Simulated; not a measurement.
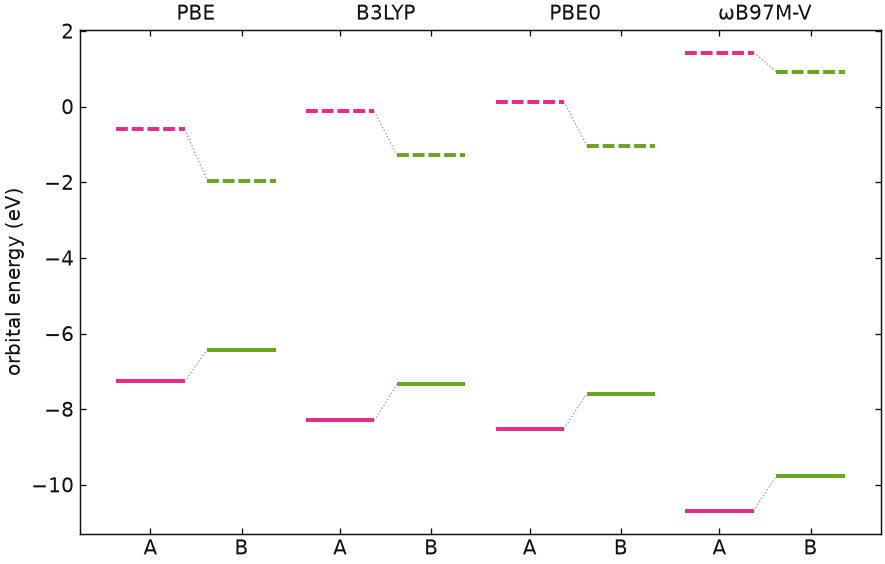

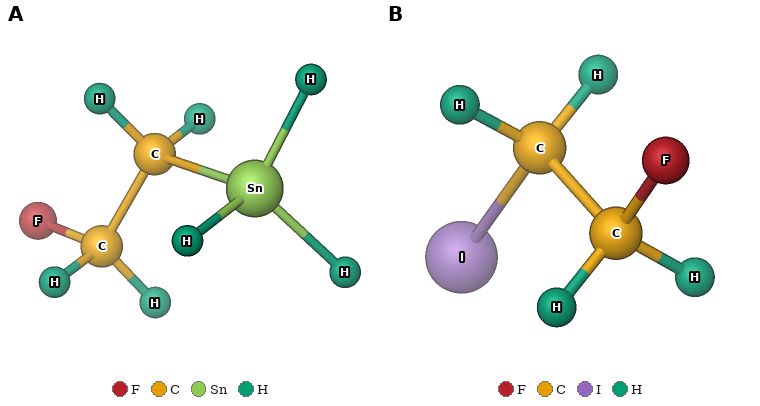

One change: A, C₂H₇FSn (SMILES FC[CH2][SnH3]), becomes B, C₂H₄FI (SMILES FCCI). SnH₃ on C is replaced by I. HOMO (solid) and LUMO (dashed) computed in def2-TZVPP at PBE0-D4/def2-TZVP geometries, both minima by their frequencies, gas phase. Empty levels above zero depend strongly on the basis.

Question: What does the change do to HOMO and LUMO?

Answer: PBE: the HOMO rises by 0.85 eV, the LUMO falls by 1.36 eV, and the separation goes from 6.67 to 4.46 eV. B3LYP: the HOMO rises by 0.95 eV, the LUMO falls by 1.16 eV, and the separation goes from 8.17 to 6.06 eV. PBE0: the HOMO rises by 0.92 eV, the LUMO falls by 1.16 eV, and the separation goes from 8.65 to 6.56 eV. ωB97M-V: the HOMO rises by 0.92 eV, the LUMO falls by 0.50 eV, and the separation goes from 12.11 to 10.69 eV.

Question: Do the functionals agree on the effect?

Answer: They agree on the direction for both levels; the HOMO shift lies between 0.85 and 0.95 eV and the LUMO shift between −1.36 and −0.50 eV, while the separations themselves differ by up to 6.2 eV between functionals.

Note: core potentials past krypton; spin-orbit coupling is left out, and with Sn and I it can shift these values; one conformer of each flexible molecule.
